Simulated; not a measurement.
# C3H10Sn: molecular dynamics, part 3 of 3

Aim: follow the molecule's vibrations and see whether its bonds hold. The start is relaxed first. Runs: 100 steps of 0.5 fs at constant energy, with velocities drawn for 1500 K; 100 steps of 0.5 fs under a Nosé-Hoover thermostat at 1500 K; 100 steps of 0.25 fs under a Langevin thermostat at 100 K. SMILES of the start: [CH3][SnH]([CH3])[CH3].

RKS PBE-D4/def2-SVP. The steps go on from the part before.

## (14) Frames and traces

One step in 6; energies are changes from step 0:

| time (fs) | T (K) | potential energy change (meV/atom) |
| --- | --- | --- |
| 0.0 | 93 | 0.0 |
| 1.5 | 88 | 1.6 |
| 3.0 | 70 | 4.1 |
| 4.5 | 67 | 5.0 |
| 6.0 | 60 | 5.6 |
| 7.5 | 58 | 6.9 |
| 9.0 | 57 | 6.8 |
| 10.5 | 70 | 5.3 |
| 12.0 | 69 | 5.2 |
| 13.5 | 59 | 6.8 |
| 15.0 | 55 | 7.8 |
| 16.5 | 58 | 8.1 |
| 18.0 | 51 | 9.3 |
| 19.5 | 55 | 9.5 |
| 21.0 | 74 | 7.4 |
| 22.5 | 84 | 6.0 |
| 24.0 | 88 | 5.6 |
| 25.0 | 88 | 5.5 |

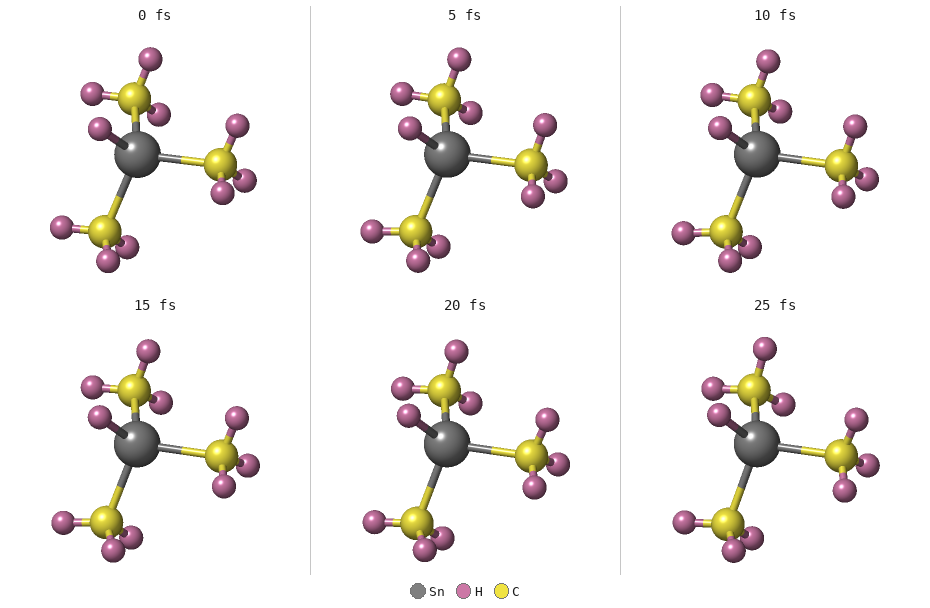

Six frames of the run, seen from a chosen angle. Sticks join atoms within a bonding distance in each frame.

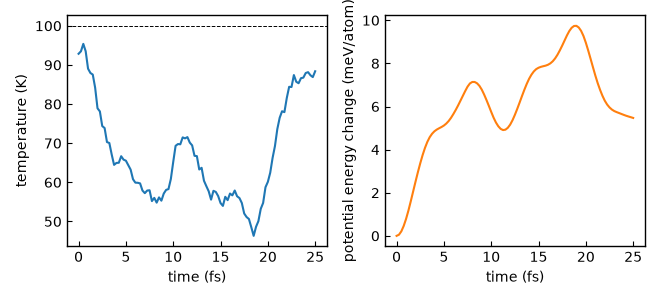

Traces against time; each panel has its own scale. The dashed line is the set temperature.

## (15) Positions and forces

Positions (Å) and forces (eV/Å):

```xyz
14
time_fs=3.5 T=67 dE=0.0641
Sn    0.004   -0.045    0.007    0.218   -0.221    0.085
H     0.032   -0.184    1.750    0.004    0.023   -0.102
C     2.059    0.040   -0.744   -0.246   -0.186    0.264
H     2.578   -0.917   -0.524    0.061    0.232    0.264
H     2.062    0.129   -1.840   -0.065    0.285   -0.238
H     2.546    0.917   -0.263    0.150   -0.280   -0.183
C    -1.052    1.746   -0.556    0.500    1.036   -0.416
H    -2.086    1.721   -0.181   -0.278   -0.064   -0.094
H    -0.563    2.651   -0.088   -0.198   -0.538   -0.240
H    -1.028    1.909   -1.677   -0.145   -0.218    0.733
C    -0.982   -1.774   -0.848   -0.459   -0.303    0.311
H    -2.022   -1.931   -0.468    0.261    0.255   -0.051
H    -1.039   -1.651   -1.942    0.057   -0.063   -0.207
H    -0.430   -2.702   -0.598    0.139    0.043   -0.126
14
time_fs=7.2 T=58 dE=0.0940
Sn    0.000   -0.043    0.007    0.426   -0.449   -0.049
H     0.029   -0.175    1.743    0.017    0.030   -0.013
C     2.067    0.033   -0.755   -0.662   -0.298   -0.312
H     2.569   -0.932   -0.557    0.145    0.096    0.306
H     2.076    0.150   -1.864   -0.080    0.257    0.269
H     2.540    0.886   -0.245    0.383    0.017   -0.060
C    -1.046    1.729   -0.560   -0.485    0.372    0.674
H    -2.093    1.708   -0.176    0.150   -0.090   -0.289
H    -0.575    2.595   -0.079    0.256    0.293    0.253
H    -1.016    1.933   -1.628   -0.147   -0.120   -0.670
C    -0.966   -1.779   -0.843   -0.113   -0.303   -0.283
H    -1.995   -1.976   -0.500   -0.226    0.282    0.166
H    -1.008   -1.657   -1.948    0.091   -0.084    0.110
H    -0.409   -2.703   -0.597    0.246   -0.002   -0.103
14
time_fs=10.8 T=70 dE=0.0712
Sn   -0.003   -0.041    0.007    0.615   -0.641   -0.231
H     0.018   -0.162    1.730    0.032    0.018    0.164
C     2.071    0.024   -0.764   -0.524    0.048    0.135
H     2.583   -0.933   -0.553    0.050    0.004    0.064
H     2.082    0.206   -1.858   -0.050    0.030    0.100
H     2.575    0.855   -0.238    0.191   -0.009   -0.056
C    -1.044    1.717   -0.558   -0.223    0.606    0.072
H    -2.089    1.687   -0.204   -0.136   -0.041   -0.056
H    -0.554    2.561   -0.051    0.091    0.288    0.161
H    -1.017    1.942   -1.635   -0.040   -0.170   -0.234
C    -0.950   -1.788   -0.839    0.136   -0.390   -0.326
H    -1.981   -1.990   -0.511   -0.241    0.181    0.210
H    -0.975   -1.668   -1.942    0.046   -0.028    0.035
H    -0.361   -2.701   -0.607    0.053    0.104   -0.038
14
time_fs=14.2 T=58 dE=0.1047
Sn   -0.006   -0.039    0.008    0.758   -0.770   -0.262
H     0.005   -0.147    1.729    0.040    0.005    0.194
C     2.071    0.016   -0.768   -0.181    0.414    0.514
H     2.602   -0.931   -0.543   -0.112   -0.029   -0.235
H     2.089    0.272   -1.847   -0.032   -0.255    0.022
H     2.625    0.822   -0.236   -0.104   -0.064   -0.044
C    -1.044    1.713   -0.554    0.168    1.173   -0.761
H    -2.099    1.660   -0.243   -0.176    0.074    0.137
H    -0.524    2.549   -0.016   -0.424   -0.159   -0.276
H    -1.017    1.934   -1.668    0.073   -0.251    0.811
C    -0.937   -1.799   -0.838   -0.032   -0.422    0.022
H    -1.985   -1.986   -0.503    0.321    0.088    0.008
H    -0.938   -1.682   -1.935   -0.074    0.047   -0.196
H    -0.304   -2.691   -0.618   -0.225    0.149    0.066
14
time_fs=17.8 T=51 dE=0.1269
Sn   -0.010   -0.037    0.009    0.812   -0.837    0.018
H    -0.004   -0.130    1.756    0.041    0.000   -0.105
C     2.071    0.014   -0.768   -0.204    0.401    0.616
H     2.605   -0.928   -0.555   -0.130   -0.284   -0.325
H     2.094    0.310   -1.831   -0.044   -0.306   -0.184
H     2.663    0.777   -0.232   -0.104    0.249    0.152
C    -1.045    1.716   -0.556   -0.685    0.350    0.399
H    -2.124    1.642   -0.272    0.383    0.133    0.086
H    -0.540    2.528   -0.003   -0.243    0.272   -0.082
H    -1.009    1.905   -1.630    0.183    0.109   -0.533
C    -0.925   -1.815   -0.839    0.260    0.248   -0.415
H    -1.962   -1.972   -0.492    0.042   -0.125    0.026
H    -0.904   -1.692   -1.945   -0.193    0.040    0.108
H    -0.266   -2.672   -0.627   -0.118   -0.248    0.239
14
time_fs=21.5 T=78 dE=0.0949
Sn   -0.013   -0.034    0.011    0.799   -0.795    0.281
H    -0.013   -0.111    1.782    0.045   -0.021   -0.355
C     2.068    0.017   -0.764    0.089    0.131    0.593
H     2.587   -0.955   -0.609   -0.269    0.018   -0.186
H     2.093    0.308   -1.830   -0.075   -0.116   -0.093
H     2.682    0.757   -0.202   -0.215    0.044   -0.053
C    -1.053    1.723   -0.556   -0.096    0.124   -0.242
H    -2.115    1.642   -0.303   -0.375    0.024    0.201
H    -0.592    2.546    0.002    0.009    0.440    0.036
H    -0.978    1.888   -1.642    0.124    0.137   -0.188
C    -0.908   -1.832   -0.843    0.555    0.392   -0.203
H    -1.931   -1.974   -0.477   -0.263   -0.206    0.070
H    -0.896   -1.696   -1.942   -0.168   -0.033    0.005
H    -0.246   -2.685   -0.610   -0.159   -0.140    0.135
14
time_fs=25.0 T=88 dE=0.0766
Sn   -0.015   -0.033    0.013    0.736   -0.642    0.156
H    -0.016   -0.092    1.766    0.042   -0.067   -0.157
C     2.064    0.021   -0.753    0.003   -0.048    0.046
H     2.550   -0.978   -0.677   -0.194    0.094    0.133
H     2.085    0.291   -1.835   -0.097    0.117    0.238
H     2.682    0.742   -0.171   -0.129   -0.060   -0.181
C    -1.062    1.732   -0.557    0.116    0.724   -0.782
H    -2.136    1.652   -0.318   -0.148   -0.029   -0.025
H    -0.647    2.607    0.003   -0.109   -0.244   -0.313
H    -0.937    1.885   -1.676   -0.142    0.041    0.852
C    -0.887   -1.847   -0.848   -0.154    0.334    0.447
H    -1.921   -1.989   -0.457    0.232   -0.074   -0.165
H    -0.907   -1.696   -1.940   -0.053   -0.156   -0.162
H    -0.247   -2.710   -0.578   -0.102    0.011   -0.088
```

On run 3: Against a set 100 K the second half averages 66 K, going from 67 to 88 K over that half; 7 meV/atom has gone into potential energy, and a thermostat that acts over some 200 fs has not made it up in 25 fs. The bonds all hold.

## (16) Outcome

This closing draws on all 3 parts.

| quantity | value |
| --- | --- |
| relaxation of the start | 14 moves, 0.068 eV lower |
| run 1: length | 100 steps of 0.5 fs |
| run 1: temperature, first and last step | 1500 and 675 K |
| run 1: temperature, second half | mean 805 K, from 591 to 1216 K |
| run 1: potential energy, second half | +78 meV/atom from this run's first step |
| run 1: largest change of the total energy | 1.11 meV/atom |
| run 1: bonds formed or broken | 0 |
| run 2: length | 100 steps of 0.5 fs |
| run 2: temperature, first and last step | 1500 and 1761 K |
| run 2: temperature, second half | mean 1735 K, from 1313 to 2327 K |
| run 2: potential energy, second half | +65 meV/atom from this run's first step |
| run 2: largest change of the conserved energy | 0.92 meV/atom |
| run 2: bonds formed or broken | 0 |
| run 3: length | 100 steps of 0.25 fs |
| run 3: temperature, first and last step | 93 and 88 K |
| run 3: temperature, second half | mean 66 K, from 46 to 88 K |
| run 3: potential energy, second half | +7 meV/atom from this run's first step |
| run 3: bonds formed or broken | 0 |

What this shows: Mean temperatures of the second halves: 805 K, 1735 K, 66 K. No bond formed or broke in any run. A run of 25 fs with 14 atoms shows the motion but fixes no equilibrium value. The nuclei move classically, without zero-point motion, which matters most for hydrogen.

Wall-clock times with 14 atoms in the input: PBE-D4/def2-SVP relaxation, 43 s; PBE-D4/def2-SVP dynamics (3 runs), 3.5 to 3.8 min each. They ran on 2 threads of Arm Neoverse V1. Launch command: `dft run input.yaml --threads 2 --pin off --max-ram 3072MiB --backend cpu --events-out ev --progress --plain --runs-dir out`. The times give a sense of scale, and aren't a controlled comparison. The hosts were shared, and the program was a development build.
